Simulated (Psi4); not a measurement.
# Frequency calculation of BF₂ (charge +1)

- system: BF₂, charge +1, SMILES F[B+]F
- method: B3LYP/def2-SVP, RKS (Psi4 1.11)

The geometry was optimised with B3LYP/def2-SVP.

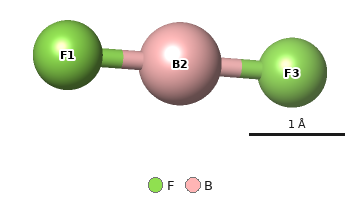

Figure 1. The structure (ball-and-stick view, seen at a tilt; atoms are numbered from 1 in the order of the input). Bond lengths as drawn: B–F 1.23 Å.

**The input (run_ase.py)**
```python
import numpy as np
from ase.calculators.psi4 import Psi4
from ase.io import read
from ase.vibrations import Vibrations

mol = read('bf2.xyz')
calc = Psi4(atoms=mol, method='b3lyp', basis='def2-SVP', memory='1600MB', num_threads=1, charge=1, multiplicity=1, label='psi4-calc')
mol.calc = calc

vib = Vibrations(mol, delta=0.005)
vib.run()
vib.summary()
```

**File bf2.xyz**
```
3
BF2
F      0.330138     1.143347     0.308252
B      0.000658    -0.000268     0.000331
F     -0.330840    -1.143057    -0.308600
```

Run as:
```bash
python run_ase.py
```

**What the program printed**
```
gradient() will perform analytic gradient computation.

   => Loading Basis Set <=

    Name: DEF2-SVP
    Role: ORBITAL
    Keyword: BASIS

         ---------------------------------------------------------
                                   SCF
                              RKS Reference
                        1 Threads,   1525 MiB Core
         ---------------------------------------------------------

  ==> Geometry <==

    Molecular point group: c1
    Full point group: C1

    Geometry (in Angstrom), charge = 1, multiplicity = 1:

       Center              X                  Y                   Z               Mass
    ------------   -----------------  -----------------  -----------------  -----------------
         F            0.330262326454     1.143294781144     0.306374180103    18.998403162730
         B            0.000782326454    -0.000320218856    -0.001546819897    11.009305360000
         F           -0.330715673546    -1.143109218856    -0.305477819897    18.998403162730

  Running in c1 symmetry.

  Rotational constants: A = 411682.69567  B =      0.29387  C =      0.29387 [cm^-1]
  Rotational constants: A = 12341936725.09934  B =   8809.92831  C =   8809.92202 [MHz]
  Nuclear repulsion =   56.203374208326807

  Charge       = 1
  Multiplicity = 1
  Electrons    = 22
  Nalpha       = 11
  Nbeta        = 11

  ==> Algorithm <==

  SCF Algorithm Type is DF.
  DIIS enabled.
  MOM disabled.
  Fractional occupation disabled.
  Guess Type is SAD.
  Energy threshold   = 1.00e-08
  Density threshold  = 1.00e-08
  Integral threshold = 1.00e-12

  ==> Primary Basis <==

  Basis Set: DEF2-SVP
    Blend: DEF2-SVP
    Number of shells: 18
    Number of basis functions: 42
    Number of Cartesian functions: 45
    Spherical Harmonics?: true
    Max angular momentum: 2

  ==> DFT Potential <==

   => LibXC <=

    Version 7.1.2

   => Composite Functional: B3LYP <=

    B3LYP Hyb-GGA Exchange-Correlation Functional

    Deriv               =              1
    GGA                 =           TRUE
    Meta                =          FALSE

    Exchange Hybrid     =           TRUE
    MP2 Hybrid          =          FALSE

   => Exchange Functionals <=

    0.0800   Slater exchange
    0.7200         Becke 88

   => Exact (HF) Exchange <=

    0.2000               HF

   => Correlation Functionals <=

    0.1900   Vosko, Wilk & Nusair (VWN5_RPA)
    0.8100   Lee, Yang & Parr

   => LibXC Density Thresholds  <==

    XC_HYB_GGA_XC_B3LYP:  1.00E-15

   => Molecular Quadrature <=

    Radial Scheme          =       TREUTLER
    Pruning Scheme         =           NONE
    Nuclear Scheme         =       TREUTLER

    Blocking Scheme        =         OCTREE
    BS radius alpha        =              1
    Pruning alpha          =              1
    Radial Points          =             75
    Spherical Points       =            302
    Total Points           =          65710
    Total Blocks           =            550
    Max Points             =            256
    Max Functions          =             41
    Weights Tolerance      =       1.00E-15

   => Loading Basis Set <=

    Name: (DEF2-SVP AUX)
    Role: JKFIT
    Keyword: DF_BASIS_SCF

  ==> Integral Setup <==

  DFHelper Memory: AOs need 0.004 GiB; user supplied 1.047 GiB.
  SCF_SUBTYPE=INCORE selected. In-core MEM_DF algorithm will be used.
  Using in-core AOs.

  ==> MemDFJK: Density-Fitted J/K Matrices <==

    J tasked:                   Yes
    K tasked:                   Yes
    wK tasked:                   No
    Memory [MiB]:              1071
    Algorithm:                 Core
    Schwarz Cutoff:           1E-12
    Mask sparsity (%):       0.1134
    Fitting Condition:        1E-10

   => Auxiliary Basis Set <=

  Basis Set: (DEF2-SVP AUX)
    Blend: DEF2-UNIVERSAL-JKFIT
    Number of shells: 75
    Number of basis functions: 229
    Number of Cartesian functions: 275
    Spherical Harmonics?: true
    Max angular momentum: 4

  Cached 100.0% of DFT collocation blocks in 0.071 [GiB].

  Minimum eigenvalue in the overlap matrix is 1.3428000399E-02.
  Reciprocal condition number of the overlap matrix is 4.0618535411E-03.
    Using symmetric orthogonalization.

  ==> Pre-Iterations <==

  SCF Guess: Superposition of Atomic Densities via on-the-fly atomic UHF (no occupation information).

   -------------------------
    Irrep   Nso     Nmo
   -------------------------
     A         42      42
   -------------------------
    Total      42      42
   -------------------------

  ==> Iterations <==

                           Total Energy        Delta E     RMS |[F,P]|

   @DF-RKS iter SAD:  -224.10499747995578   -2.24105e+02   0.00000e+00
   @DF-RKS iter   1:  -224.03149220390256    7.35053e-02   9.01398e-03 ADIIS/DIIS
   @DF-RKS iter   2:  -223.93782569759372    9.36665e-02   1.58635e-02 ADIIS/DIIS
   @DF-RKS iter   3:  -224.07959886955956   -1.41773e-01   4.62464e-04 ADIIS/DIIS
   @DF-RKS iter   4:  -224.07971035383281   -1.11484e-04   4.25964e-05 DIIS
   @DF-RKS iter   5:  -224.07971155173092   -1.19790e-06   1.18644e-05 DIIS
   @DF-RKS iter   6:  -224.07971158808868   -3.63578e-08   8.92395e-06 DIIS
   @DF-RKS iter   7:  -224.07971163411753   -4.60288e-08   1.46481e-07 DIIS
   @DF-RKS iter   8:  -224.07971163413598   -1.84457e-11   1.55203e-08 DIIS
   @DF-RKS iter   9:  -224.07971163413629   -3.12639e-13   7.06948e-10 DIIS
  Energy and wave function converged.

  ==> Post-Iterations <==

   Electrons on quadrature grid:
      Ntotal   =   22.0000012224 ; deviation = 1.222e-06

    Orbital Energies [Eh]
    ---------------------

    Doubly Occupied:

       1A    -25.104966     2A    -25.104596     3A     -7.308589
       4A     -1.619973     5A     -1.612010     6A     -0.936476
       7A     -0.933245     8A     -0.876434     9A     -0.876434
      10A     -0.822140    11A     -0.822140

    Virtual:

      12A     -0.321318    13A     -0.312627    14A     -0.312569
      15A     -0.050920    16A     -0.010430    17A     -0.010429
      18A      0.028675    19A      0.443723    20A      0.634255
      21A      0.634255    22A      0.750961    23A      0.756918
      24A      0.756921    25A      0.883262    26A      0.883314
      27A      0.900794    28A      1.000656    29A      1.000666
      30A      1.096643    31A      1.329149    32A      1.940136
      33A      2.654029    34A      2.654035    35A      2.728235
      36A      2.728241    37A      2.770492    38A      2.770505
      39A      3.395688    40A      3.395697    41A      3.560417
      42A      3.810212

    Final Occupation by Irrep:
              A
    DOCC [    11 ]
    NA   [    11 ]
    NB   [    11 ]

  @DF-RKS Final Energy:  -224.07971163413629

   => Energetics <=

    Nuclear Repulsion Energy =             56.2033742083268066
    One-Electron Energy =                -414.2240556435225471
    Two-Electron Energy =                 153.8762142508368242
    DFT Exchange-Correlation Energy =     -19.9352444497773860
    Empirical Dispersion Energy =           0.0000000000000000
    VV10 Nonlocal Energy =                  0.0000000000000000
    Total Energy =                       -224.0797116341362880

Computation Completed

Properties will be evaluated at   0.000000,   0.000000,   0.000000 [a0]

Properties computed using the SCF density matrix

 Multipole Moments:

 ------------------------------------------------------------------------------------
     Multipole            Electronic (a.u.)      Nuclear  (a.u.)        Total (a.u.)
 ------------------------------------------------------------------------------------

 L = 1.  Multiply by 2.5417464519 to convert [e a0] to [Debye]
 Dipole X            :          0.0021768           -0.0003184            0.0018584
 Dipole Y            :         -0.0019890            0.0001303           -0.0018587
 Dipole Z            :         -0.0051280            0.0006295           -0.0044984
 Magnitude           :                                                    0.0052100

 ------------------------------------------------------------------------------------

	total time  =          2 seconds =       0.03 minutes

         ------------------------------------------------------------
                                   SCF GRAD
         ------------------------------------------------------------

  ==> Geometry <==

    Molecular point group: c1
    Full point group: C1

    Geometry (in Angstrom), charge = 1, multiplicity = 1:

       Center              X                  Y                   Z               Mass
    ------------   -----------------  -----------------  -----------------  -----------------
         F            0.330262326454     1.143294781144     0.306374180103    18.998403162730
         B            0.000782326454    -0.000320218856    -0.001546819897    11.009305360000
         F           -0.330715673546    -1.143109218856    -0.305477819897    18.998403162730

  Nuclear repulsion =   56.203374208326800

  ==> Basis Set <==

  Basis Set: DEF2-SVP
    Blend: DEF2-SVP
    Number of shells: 18
    Number of basis functions: 42
    Number of Cartesian functions: 45
    Spherical Harmonics?: true
    Max angular momentum: 2

  ==> DFJKGrad: Density-Fitted SCF Gradients <==

    Gradient:                    1
    J tasked:                  Yes
    K tasked:                  Yes
    wK tasked:                  No
    Integrals threads:           1
    Memory [MiB]:             1144
    Schwarz Cutoff:          1E-12
    Fitting Condition:       1E-10

   => Auxiliary Basis Set <=

  Basis Set: (DEF2-SVP AUX)
    Blend: DEF2-UNIVERSAL-JKFIT
    Number of shells: 75
    Number of basis functions: 229
    Number of Cartesian functions: 275
    Spherical Harmonics?: true
    Max angular momentum: 4

  ==> DFT Potential <==

   => LibXC <=

    Version 7.1.2

   => Composite Functional: B3LYP <=

    B3LYP Hyb-GGA Exchange-Correlation Functional

    Deriv               =              1
    GGA                 =           TRUE
    Meta                =          FALSE

    Exchange Hybrid     =           TRUE
    MP2 Hybrid          =          FALSE

   => Exchange Functionals <=

    0.0800   Slater exchange
    0.7200         Becke 88

   => Exact (HF) Exchange <=

    0.2000               HF

   => Correlation Functionals <=

    0.1900   Vosko, Wilk & Nusair (VWN5_RPA)
    0.8100   Lee, Yang & Parr

   => LibXC Density Thresholds  <==

    XC_HYB_GGA_XC_B3LYP:  1.00E-15

   => Molecular Quadrature <=

    Radial Scheme          =       TREUTLER
    Pruning Scheme         =           NONE
    Nuclear Scheme         =       TREUTLER

    Blocking Scheme        =         OCTREE
    BS radius alpha        =              1
    Pruning alpha          =              1
    Radial Points          =             75
    Spherical Points       =            302
    Total Points           =          65710
    Total Blocks           =            550
    Max Points             =            256
    Max Functions          =             41
    Weights Tolerance      =       1.00E-15

  -Total Gradient:
     Atom            X                  Y                   Z
    ------   -----------------  -----------------  -----------------
       1       -0.000049419531     0.000059733669     0.000127357994
       2       -0.000303258524    -0.001504433778    -0.000622472073
       3        0.000352392192     0.001444649847     0.000495553766

	total time  =          0 seconds =       0.00 minutes
```

**Standard output**
```
---------------------
  #    meV     cm^-1
---------------------
  0    0.1i      0.4i
  1    0.0i      0.3i
  2    0.0       0.1
  3    1.1       9.0
  4    1.2       9.5
  5   54.9     442.6
  6   54.9     442.7
  7  127.1    1024.7
  8  261.3    2107.5
---------------------
Zero-point energy: 0.250 eV
```

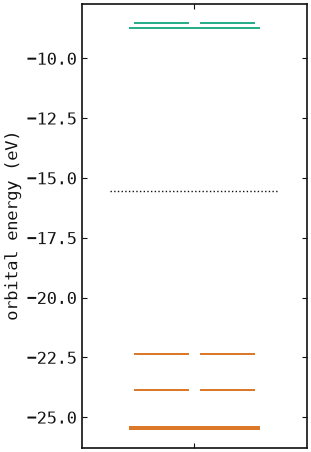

Figure 2. Orbital energies near the frontier; the dotted line parts filled from empty levels, and levels within 0.02 eV of each other stand side by side. Highest filled −22.37 eV, lowest empty −8.75 eV, 13.62 eV apart.

**Summary**

```csv
quantity,value
outcome,converged
total energy,−224.079714 hartree
basis functions,42
HOMO,−22.37 eV
LUMO,−8.75 eV
hardware,"1 thread of AMD EPYC (Zen 3), 64 GiB of memory available, shared host"
wall time,49 s
peak memory,0.46 GiB
```
